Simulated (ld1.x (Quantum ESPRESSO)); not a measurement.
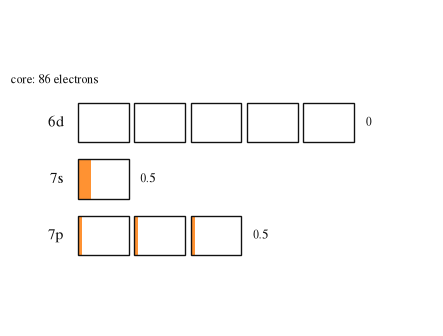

The valence shells of the reference configuration: a box for each of the 2l + 1 orbitals, shaded by the share of the shell that is filled, with the electron count at the right.

# Run report: Fr, pseudopotential generation (part 1 of 2)

- system: francium (Fr, Z = 87), core [Rn], reference valence 6d0 7s0.5 7p0.5, valence charge 1.
- method: TM potential, LDA (PZ), fully relativistic, made with ld1.x (Quantum ESPRESSO) 7.5

## Input file
```
 &input
   title='Fr', zed=87., rel=2, dft='PZ', iswitch=3,
   config='[Rn] 6d0 7s0.5 7p0.5', rel_dist='average',
   nld=5, rlderiv=4.55, eminld=-2.0, emaxld=5.0, deld=0.02
 /
 &inputp
   pseudotype=2, tm=.true., lloc=2,
   nlcc=.false.,
   file_pseudopw='Fr.UPF', file_wfcaegen='ae.wfc', file_wfcncgen='nc.wfc', file_beta='beta', file_chi='chi'
 /
3
7S  1  0   0.50   0.00  3.90  3.90  0.0
7P  2  1   0.50   0.00  4.20  4.20  0.0
6D  3  2   0.00   0.00  4.20  4.20  0.0
 &test
   configts(1)='6d0 7s0.5 7p0.5'
 /
```

## Input of the test run
```
 &input
   title='Fr', zed=87., rel=2, dft='PZ', iswitch=2,
   config='[Rn] 6d0 7s0.5 7p0.5', rel_dist='average'
 /
 &test
   file_pseudo='Fr.UPF', nconf=6,
   configts(1)='6d0 7s0.5 7p0.5',
   configts(2)='6d0 7s1 7p0',
   configts(3)='6d0 7s0.5 7p0',
   configts(4)='6d0 7s0 7p1',
   configts(5)='6d0.5 7s0.5 7p0',
   configts(6)='6d1 7s0 7p0'
 /
```

Hardware: 1 CPU thread, shared host.

Run as:
```bash
ld1.x < Fr.in > Fr.out
```

## The program's output
```
     Program LD1 v.7.5
 classical turning point too close to mesh           7           1           1
 classical turning point too close to mesh           7           1          -2
     --------------------------- All-electron run ----------------------------

     Fr
     dirac relativistic calculation

     atomic number is 87.00
     dft =PZ   lsd =0 sic =0 latt =0  beta=0.20 tr2=1.0E-14
     Exchange-correlation= PZ
                           (   1   1   0   0   0   0   0)
     mesh =1287 r(mesh) = 100.39294 a.u. xmin = -7.00 dx = 0.01250
     1 Ry =  13.60569312 eV, c = 137.03599908

     n l j   nl                  e(Ry)          e(Ha)          e(eV)
     Spin orbit split results
     1 0 0.5 1S 1( 2.00)     -7433.3215     -3716.6608   -101135.4916
     2 0 0.5 2S 1( 2.00)     -1358.5815      -679.2908    -18484.4434
     2 1 0.5 2P 1( 2.00)     -1307.7124      -653.8562    -17792.3332
     2 1 1.5 2P 1( 4.00)     -1094.0368      -547.0184    -14885.1294
     3 0 0.5 3S 1( 2.00)      -335.0572      -167.5286     -4558.6850
     3 1 0.5 3P 1( 2.00)      -311.9833      -155.9916     -4244.7488
     3 1 1.5 3P 1( 4.00)      -263.5051      -131.7526     -3585.1696
     4 0 0.5 4S 1( 2.00)       -81.0177       -40.5089     -1102.3023
     4 1 0.5 4P 1( 2.00)       -70.8223       -35.4112      -963.5865
     4 1 1.5 4P 1( 4.00)       -58.5391       -29.2695      -796.4646
     3 2 1.5 3D 1( 4.00)      -226.1863      -113.0931     -3077.4209
     3 2 2.5 3D 1( 6.00)      -216.0810      -108.0405     -2939.9320
     5 0 0.5 5S 1( 2.00)       -16.2904        -8.1452      -221.6426
     5 1 0.5 5P 1( 2.00)       -12.5388        -6.2694      -170.5985
     5 1 1.5 5P 1( 4.00)        -9.8872        -4.9436      -134.5224
     4 2 1.5 4D 1( 4.00)       -42.0786       -21.0393      -572.5088
     4 2 2.5 4D 1( 6.00)       -39.7939       -19.8970      -541.4242
     6 0 0.5 6S 1( 2.00)        -2.1490        -1.0745       -29.2389
     5 2 1.5 5D 1( 4.00)        -4.4874        -2.2437       -61.0538
     5 2 2.5 5D 1( 6.00)        -4.1205        -2.0602       -56.0618
     4 3 2.5 4F 1( 6.00)       -18.2507        -9.1254      -248.3141
     4 3 3.5 4F 1( 8.00)       -17.6904        -8.8452      -240.6904
     6 1 0.5 6P 1( 2.00)        -1.2117        -0.6058       -16.4860
     6 1 1.5 6P 1( 4.00)        -0.8707        -0.4353       -11.8463
     6 2 1.5 6D 1( 0.00)        -0.0595        -0.0297        -0.8094
     6 2 2.5 6D 1( 0.00)        -0.0522        -0.0261        -0.7106
     7 0 0.5 7S 1( 0.50)        -0.2017        -0.1009        -2.7447
     7 1 0.5 7P 1( 0.17)        -0.0882        -0.0441        -1.1998
     7 1 1.5 7P 1( 0.33)        -0.0708        -0.0354        -0.9634
     Averaged results
     1 0     1S 1( 2.00)     -7433.3215     -3716.6608   -101135.4916
     2 0     2S 1( 2.00)     -1358.5815      -679.2908    -18484.4434
     2 1     2P 1( 6.00)     -1165.2620      -582.6310    -15854.1974
     3 0     3S 1( 2.00)      -335.0572      -167.5286     -4558.6850
     3 1     3P 1( 6.00)      -279.6645      -139.8322     -3805.0294
     4 0     4S 1( 2.00)       -81.0177       -40.5089     -1102.3023
     4 1     4P 1( 6.00)       -62.6335       -31.3167      -852.1719
     3 2     3D 1(10.00)      -220.1231      -110.0616     -2994.9276
     5 0     5S 1( 2.00)       -16.2904        -8.1452      -221.6426
     5 1     5P 1( 6.00)       -10.7711        -5.3855      -146.5478
     4 2     4D 1(10.00)       -40.7078       -20.3539      -553.8580
     6 0     6S 1( 2.00)        -2.1490        -1.0745       -29.2389
     5 2     5D 1(10.00)        -4.2672        -2.1336       -58.0586
     4 3     4F 1(14.00)       -17.9306        -8.9653      -243.9577
     6 1     6P 1( 6.00)        -0.9844        -0.4922       -13.3928
     6 2     6D 1( 0.00)        -0.0551        -0.0276        -0.7501
     7 0     7S 1( 0.50)        -0.2017        -0.1009        -2.7447
     7 1     7P 1( 0.50)        -0.0766        -0.0383        -1.0422

     final scf error:  9.2E-15 reached in  30 iterations

     Etot =  -48632.262023 Ry,  -24316.131012 Ha, -661675.632967 eV

     Ekin =   58012.865302 Ry,   29006.432651 Ha,  789305.242482 eV
     Encl = -124241.616595 Ry,  -62120.808298 Ha,-1690393.308499 eV
     Eh   =   18437.064454 Ry,    9218.532227 Ha,  250849.041045 eV
     Exc  =    -840.575184 Ry,    -420.287592 Ha,  -11436.607995 eV

     normalization and overlap integrals

     s(1S/1S) =  1.000000  <r> =   0.0148  <r2> =    0.0003  r(max) =   0.0090
     s(2S/2S) =  1.000000  <r> =   0.0615  <r2> =    0.0045  r(max) =   0.0528
     s(2P/2P) =  1.000000  <r> =   0.0501  <r2> =    0.0032  r(max) =   0.0386
     s(2P/2P) =  1.000000  <r> =   0.0597  <r2> =    0.0043  r(max) =   0.0466
     s(3S/3S) =  1.000000  <r> =   0.1599  <r2> =    0.0294  r(max) =   0.1491
     s(3P/3P) =  1.000000  <r> =   0.1507  <r2> =    0.0266  r(max) =   0.1383
     s(3P/3P) =  1.000000  <r> =   0.1680  <r2> =    0.0328  r(max) =   0.1548
     s(4S/4S) =  1.000000  <r> =   0.3501  <r2> =    0.1386  r(max) =   0.3317
     s(4P/4P) =  1.000000  <r> =   0.3496  <r2> =    0.1393  r(max) =   0.3276
     s(4P/4P) =  1.000000  <r> =   0.3853  <r2> =    0.1687  r(max) =   0.3621
     s(3D/3D) =  1.000000  <r> =   0.1453  <r2> =    0.0248  r(max) =   0.1205
     s(3D/3D) =  1.000000  <r> =   0.1505  <r2> =    0.0265  r(max) =   0.1236
     s(5S/5S) =  1.000000  <r> =   0.7499  <r2> =    0.6294  r(max) =   0.7023
     s(5P/5P) =  1.000000  <r> =   0.7886  <r2> =    0.6993  r(max) =   0.7291
     s(5P/5P) =  1.000000  <r> =   0.8720  <r2> =    0.8551  r(max) =   0.8058
     s(4D/4D) =  1.000000  <r> =   0.3852  <r2> =    0.1712  r(max) =   0.3531
     s(4D/4D) =  1.000000  <r> =   0.3962  <r2> =    0.1809  r(max) =   0.3621
     s(6S/6S) =  1.000000  <r> =   1.7619  <r2> =    3.4831  r(max) =   1.5826
     s(5D/5D) =  1.000000  <r> =   1.0170  <r2> =    1.1816  r(max) =   0.8906
     s(5D/5D) =  1.000000  <r> =   1.0502  <r2> =    1.2606  r(max) =   0.9246
     s(4F/4F) =  1.000000  <r> =   0.3945  <r2> =    0.1840  r(max) =   0.3116
     s(4F/4F) =  1.000000  <r> =   0.4002  <r2> =    0.1892  r(max) =   0.3156
     s(6P/6P) =  1.000000  <r> =   2.0487  <r2> =    4.7579  r(max) =   1.7711
     s(6P/6P) =  1.000000  <r> =   2.3472  <r2> =    6.2650  r(max) =   2.0069
     s(6D/6D) =  1.000000  <r> =   5.8987  <r2> =   43.8052  r(max) =   3.7494
     s(6D/6D) =  1.000000  <r> =   6.3699  <r2> =   50.8197  r(max) =   4.0922
     s(7S/7S) =  1.000000  <r> =   5.3252  <r2> =   32.3366  r(max) =   4.4664
     s(7P/7P) =  1.000000  <r> =   7.4709  <r2> =   63.8536  r(max) =   6.2594
     s(7P/7P) =  1.000000  <r> =   8.4256  <r2> =   80.6776  r(max) =   7.1821

     ------------------------ End of All-electron run ------------------------

     --------------------- Generating NC pseudopotential ---------------------

      Generating local pot.: lloc=2, j= 1.50, matching radius rcloc =   4.2000

      Generating local pot.: lloc=2, j= 2.50, matching radius rcloc =   4.2000

     Fully relativistic calculation: |psi|^2

     Wfc 7S LC norm =  0.99998036 SC norm =  0.00001874 missing  0.00000090

     Wfc 7P LC norm =  0.99999109 SC norm =  0.00000873 missing  0.00000018

     Wfc 7P LC norm =  0.99999302 SC norm =  0.00000591 missing  0.00000106

      Wfc   7S  rcut= 3.893  Using Troullier-Martins method

      Wfc   7P  rcut= 4.196  Using Troullier-Martins method

      Wfc   7P  rcut= 4.196  Using Troullier-Martins method

     ------------------- End of pseudopotential generation -------------------

 classical turning point too close to mesh           7           1           1
 classical turning point too close to mesh           7           1          -2
     --------------------------- All-electron run ----------------------------

     Fr
     dirac relativistic calculation

     atomic number is 87.00
     dft =PZ   lsd =0 sic =0 latt =0  beta=0.20 tr2=1.0E-14
     Exchange-correlation= PZ
                           (   1   1   0   0   0   0   0)
     mesh =1287 r(mesh) = 100.39294 a.u. xmin = -7.00 dx = 0.01250
     1 Ry =  13.60569312 eV, c = 137.03599908

     n l j   nl                  e(Ry)          e(Ha)          e(eV)
     Spin orbit split results
     1 0 0.5 1S 1( 2.00)     -7433.3215     -3716.6608   -101135.4916
     2 0 0.5 2S 1( 2.00)     -1358.5815      -679.2908    -18484.4434
     2 1 0.5 2P 1( 2.00)     -1307.7124      -653.8562    -17792.3332
     2 1 1.5 2P 1( 4.00)     -1094.0368      -547.0184    -14885.1294
     3 0 0.5 3S 1( 2.00)      -335.0572      -167.5286     -4558.6850
     3 1 0.5 3P 1( 2.00)      -311.9833      -155.9916     -4244.7488
     3 1 1.5 3P 1( 4.00)      -263.5051      -131.7526     -3585.1696
     4 0 0.5 4S 1( 2.00)       -81.0177       -40.5089     -1102.3023
     4 1 0.5 4P 1( 2.00)       -70.8223       -35.4112      -963.5865
     4 1 1.5 4P 1( 4.00)       -58.5391       -29.2695      -796.4646
     3 2 1.5 3D 1( 4.00)      -226.1863      -113.0931     -3077.4209
     3 2 2.5 3D 1( 6.00)      -216.0810      -108.0405     -2939.9320
     5 0 0.5 5S 1( 2.00)       -16.2904        -8.1452      -221.6426
     5 1 0.5 5P 1( 2.00)       -12.5388        -6.2694      -170.5985
     5 1 1.5 5P 1( 4.00)        -9.8872        -4.9436      -134.5224
     4 2 1.5 4D 1( 4.00)       -42.0786       -21.0393      -572.5088
     4 2 2.5 4D 1( 6.00)       -39.7939       -19.8970      -541.4242
     6 0 0.5 6S 1( 2.00)        -2.1490        -1.0745       -29.2389
     5 2 1.5 5D 1( 4.00)        -4.4874        -2.2437       -61.0538
     5 2 2.5 5D 1( 6.00)        -4.1205        -2.0602       -56.0618
     4 3 2.5 4F 1( 6.00)       -18.2507        -9.1254      -248.3141
     4 3 3.5 4F 1( 8.00)       -17.6904        -8.8452      -240.6904
     6 1 0.5 6P 1( 2.00)        -1.2117        -0.6058       -16.4860
     6 1 1.5 6P 1( 4.00)        -0.8707        -0.4353       -11.8463
     6 2 1.5 6D 1( 0.00)        -0.0595        -0.0297        -0.8094
     6 2 2.5 6D 1( 0.00)        -0.0522        -0.0261        -0.7106
     7 0 0.5 7S 1( 0.50)        -0.2017        -0.1009        -2.7447
     7 1 0.5 7P 1( 0.17)        -0.0882        -0.0441        -1.1998
     7 1 1.5 7P 1( 0.33)        -0.0708        -0.0354        -0.9634
     Averaged results
     1 0     1S 1( 2.00)     -7433.3215     -3716.6608   -101135.4916
     2 0     2S 1( 2.00)     -1358.5815      -679.2908    -18484.4434
     2 1     2P 1( 6.00)     -1165.2620      -582.6310    -15854.1974
     3 0     3S 1( 2.00)      -335.0572      -167.5286     -4558.6850
     3 1     3P 1( 6.00)      -279.6645      -139.8322     -3805.0294
     4 0     4S 1( 2.00)       -81.0177       -40.5089     -1102.3023
     4 1     4P 1( 6.00)       -62.6335       -31.3167      -852.1719
     3 2     3D 1(10.00)      -220.1231      -110.0616     -2994.9276
     5 0     5S 1( 2.00)       -16.2904        -8.1452      -221.6426
     5 1     5P 1( 6.00)       -10.7711        -5.3855      -146.5478
     4 2     4D 1(10.00)       -40.7078       -20.3539      -553.8580
     6 0     6S 1( 2.00)        -2.1490        -1.0745       -29.2389
     5 2     5D 1(10.00)        -4.2672        -2.1336       -58.0586
     4 3     4F 1(14.00)       -17.9306        -8.9653      -243.9577
     6 1     6P 1( 6.00)        -0.9844        -0.4922       -13.3928
     6 2     6D 1( 0.00)        -0.0551        -0.0276        -0.7501
     7 0     7S 1( 0.50)        -0.2017        -0.1009        -2.7447
     7 1     7P 1( 0.50)        -0.0766        -0.0383        -1.0422

     final scf error:  9.2E-15 reached in  30 iterations

     Etot =  -48632.262023 Ry,  -24316.131012 Ha, -661675.632967 eV

     Ekin =   58012.865302 Ry,   29006.432651 Ha,  789305.242482 eV
     Encl = -124241.616595 Ry,  -62120.808298 Ha,-1690393.308499 eV
     Eh   =   18437.064454 Ry,    9218.532227 Ha,  250849.041045 eV
     Exc  =    -840.575184 Ry,    -420.287592 Ha,  -11436.607995 eV

     normalization and overlap integrals

     s(1S/1S) =  1.000000  <r> =   0.0148  <r2> =    0.0003  r(max) =   0.0090
     s(2S/2S) =  1.000000  <r> =   0.0615  <r2> =    0.0045  r(max) =   0.0528
     s(2P/2P) =  1.000000  <r> =   0.0501  <r2> =    0.0032  r(max) =   0.0386
     s(2P/2P) =  1.000000  <r> =   0.0597  <r2> =    0.0043  r(max) =   0.0466
     s(3S/3S) =  1.000000  <r> =   0.1599  <r2> =    0.0294  r(max) =   0.1491
     s(3P/3P) =  1.000000  <r> =   0.1507  <r2> =    0.0266  r(max) =   0.1383
     s(3P/3P) =  1.000000  <r> =   0.1680  <r2> =    0.0328  r(max) =   0.1548
     s(4S/4S) =  1.000000  <r> =   0.3501  <r2> =    0.1386  r(max) =   0.3317
     s(4P/4P) =  1.000000  <r> =   0.3496  <r2> =    0.1393  r(max) =   0.3276
     s(4P/4P) =  1.000000  <r> =   0.3853  <r2> =    0.1687  r(max) =   0.3621
     s(3D/3D) =  1.000000  <r> =   0.1453  <r2> =    0.0248  r(max) =   0.1205
     s(3D/3D) =  1.000000  <r> =   0.1505  <r2> =    0.0265  r(max) =   0.1236
     s(5S/5S) =  1.000000  <r> =   0.7499  <r2> =    0.6294  r(max) =   0.7023
     s(5P/5P) =  1.000000  <r> =   0.7886  <r2> =    0.6993  r(max) =   0.7291
     s(5P/5P) =  1.000000  <r> =   0.8720  <r2> =    0.8551  r(max) =   0.8058
     s(4D/4D) =  1.000000  <r> =   0.3852  <r2> =    0.1712  r(max) =   0.3531
     s(4D/4D) =  1.000000  <r> =   0.3962  <r2> =    0.1809  r(max) =   0.3621
     s(6S/6S) =  1.000000  <r> =   1.7619  <r2> =    3.4831  r(max) =   1.5826
     s(5D/5D) =  1.000000  <r> =   1.0170  <r2> =    1.1816  r(max) =   0.8906
     s(5D/5D) =  1.000000  <r> =   1.0502  <r2> =    1.2606  r(max) =   0.9246
     s(4F/4F) =  1.000000  <r> =   0.3945  <r2> =    0.1840  r(max) =   0.3116
     s(4F/4F) =  1.000000  <r> =   0.4002  <r2> =    0.1892  r(max) =   0.3156
     s(6P/6P) =  1.000000  <r> =   2.0487  <r2> =    4.7579  r(max) =   1.7711
     s(6P/6P) =  1.000000  <r> =   2.3472  <r2> =    6.2650  r(max) =   2.0069
     s(6D/6D) =  1.000000  <r> =   5.8987  <r2> =   43.8052  r(max) =   3.7494
     s(6D/6D) =  1.000000  <r> =   6.3699  <r2> =   50.8197  r(max) =   4.0922
     s(7S/7S) =  1.000000  <r> =   5.3252  <r2> =   32.3366  r(max) =   4.4664
     s(7P/7P) =  1.000000  <r> =   7.4709  <r2> =   63.8536  r(max) =   6.2594
     s(7P/7P) =  1.000000  <r> =   8.4256  <r2> =   80.6776  r(max) =   7.1821

     ------------------------ End of All-electron run ------------------------

     Computing logarithmic derivative in   4.55107
     Computing logarithmic derivative in   4.55107
     Computing the partial wave expansion
     R is outside the sphere for l=    0 j= 0.50
     R is outside the sphere for l=    1 j= 0.50
     R is outside the sphere for l=    1 j= 1.50
       no projector for channel:   2
       no projector for channel:   2

     ---------------------- Testing the pseudopotential ----------------------

     Fr
     dirac relativistic calculation

     atomic number is 87.00   valence charge is  1.00
     dft =PZ   lsd =0 sic =0 latt =0  beta=0.20 tr2=1.0E-14
     mesh =1287 r(mesh) = 100.39294 xmin = -7.00 dx = 0.01250

     n l  j  nl             e AE (Ry)       e PS (Ry)    De AE-PS (Ry)
     3 2 1.5 6D   1( 0.00)       -0.05949       -0.05495       -0.00454
     3 2 2.5 6D   1( 0.00)       -0.05223       -0.05495        0.00272
     1 0 0.5 7S   1( 0.50)       -0.20173       -0.20173        0.00000
     2 1 0.5 7P   1( 0.17)       -0.08818       -0.08818       -0.00000
     2 1 1.5 7P   1( 0.33)       -0.07081       -0.07081       -0.00000

     eps = 6.8E-15  iter =  4

     Etot =  -48632.262023 Ry,  -24316.131012 Ha, -661675.632967 eV
     Etotps =    -0.235455 Ry,      -0.117728 Ha,      -3.203531 eV

     Ekin =       0.108820 Ry,       0.054410 Ha,       1.480578 eV
     Encl =      -0.433839 Ry,      -0.216919 Ha,      -5.902679 eV
     Ehrt =       0.135039 Ry,       0.067520 Ha,       1.837302 eV
     Ecxc =      -0.129175 Ry,      -0.064588 Ha,      -1.757516 eV
     Epseu=       0.083699 Ry,       0.041850 Ha,       1.138783 eV

     ---------------------- End of pseudopotential test ----------------------
```

## Output of the test run (extracts)
```
     ---------------------- Testing the pseudopotential ----------------------

     Fr
     dirac relativistic calculation

     atomic number is 87.00   valence charge is  1.00
     dft =PZ   lsd =0 sic =0 latt =0  beta=0.20 tr2=1.0E-14
     mesh =1287 r(mesh) = 100.39294 xmin = -7.00 dx = 0.01250

     n l  j  nl             e AE (Ry)       e PS (Ry)    De AE-PS (Ry)
     3 2 1.5 6D   1( 0.00)       -0.05949       -0.05495       -0.00454
     3 2 2.5 6D   1( 0.00)       -0.05223       -0.05495        0.00272
     1 0 0.5 7S   1( 0.50)       -0.20173       -0.20173        0.00000
     2 1 0.5 7P   1( 0.17)       -0.08818       -0.08818       -0.00000
     2 1 1.5 7P   1( 0.33)       -0.07081       -0.07081       -0.00000

     eps = 5.7E-16  iter =  6

     Etot =  -48632.262023 Ry,  -24316.131012 Ha, -661675.632966 eV
     Etotps =    -0.235455 Ry,      -0.117728 Ha,      -3.203532 eV

     Ekin =       0.108820 Ry,       0.054410 Ha,       1.480577 eV
     Encl =      -0.433839 Ry,      -0.216919 Ha,      -5.902679 eV
     Ehrt =       0.135039 Ry,       0.067520 Ha,       1.837302 eV
     Ecxc =      -0.129175 Ry,      -0.064587 Ha,      -1.757515 eV
     Epseu=       0.083699 Ry,       0.041850 Ha,       1.138784 eV

     ---------------------- End of pseudopotential test ----------------------

     ---------------------- Testing the pseudopotential ----------------------

     Fr
     dirac relativistic calculation

     atomic number is 87.00   valence charge is  1.00
     dft =PZ   lsd =0 sic =0 latt =0  beta=0.20 tr2=1.0E-14
     mesh =1287 r(mesh) = 100.39294 xmin = -7.00 dx = 0.01250

     n l  j  nl             e AE (Ry)       e PS (Ry)    De AE-PS (Ry)
     3 2 1.5 6D   1( 0.00)       -0.02727       -0.00818       -0.01909  !
     3 2 2.5 6D   1( 0.00)       -0.02115       -0.00635       -0.01481  !
     1 0 0.5 7S   1( 1.00)       -0.17186       -0.17186        0.00000
     2 1 0.5 7P   1( 0.00)       -0.06103       -0.05369       -0.00735  !
     2 1 1.5 7P   1( 0.00)       -0.04363       -0.04363        0.00000

     eps = 2.9E-31  iter =  3

     Etot =  -48632.323570 Ry,  -24316.161785 Ha, -661676.470350 eV
     Etotps =    -0.171859 Ry,      -0.085930 Ha,      -2.338263 eV
     dEtot_ae =      -0.061547 Ry
     dEtot_ps =       0.063596 Ry,   Delta E=      -0.125143 Ry

     Ekin =      -0.171859 Ry,      -0.085930 Ha,      -2.338263 eV
     Encl =       0.000000 Ry,       0.000000 Ha,       0.000000 eV
     Ehrt =       0.000000 Ry,       0.000000 Ha,       0.000000 eV
     Ecxc =       0.000000 Ry,       0.000000 Ha,       0.000000 eV

     ---------------------- End of pseudopotential test ----------------------

     ---------------------- Testing the pseudopotential ----------------------

     Fr
     dirac relativistic calculation

     atomic number is 87.00   valence charge is  1.00
     dft =PZ   lsd =0 sic =0 latt =0  beta=0.20 tr2=1.0E-14
     mesh =1287 r(mesh) = 100.39294 xmin = -7.00 dx = 0.01250

     n l  j  nl             e AE (Ry)       e PS (Ry)    De AE-PS (Ry)
     3 2 1.5 6D   1( 0.00)       -0.16437       -0.16379       -0.00057
     3 2 2.5 6D   1( 0.00)       -0.15340       -0.16379        0.01039  !
     1 0 0.5 7S   1( 0.50)       -0.30827       -0.30827        0.00000
     2 1 0.5 7P   1( 0.00)       -0.17194       -0.18834        0.01640  !
     2 1 1.5 7P   1( 0.00)       -0.14481       -0.17231        0.02750  !

     eps = 3.1E-31  iter =  3

     Etot =  -48632.203923 Ry,  -24316.101961 Ha, -661674.842467 eV
     Etotps =    -0.154134 Ry,      -0.077067 Ha,      -2.097097 eV
     dEtot_ae =       0.058101 Ry
     dEtot_ps =       0.081321 Ry,   Delta E=      -0.023221 Ry

     Ekin =      -0.154134 Ry,      -0.077067 Ha,      -2.097097 eV
     Encl =       0.000000 Ry,       0.000000 Ha,       0.000000 eV
     Ehrt =       0.000000 Ry,       0.000000 Ha,       0.000000 eV
     Ecxc =       0.000000 Ry,       0.000000 Ha,       0.000000 eV

     ---------------------- End of pseudopotential test ----------------------
```

(Continued in part 2.) Outcome of the run: generated, with a ghost state.

Run time: the calculation behind this needed 3 s of wall time on one thread (processor not recorded).
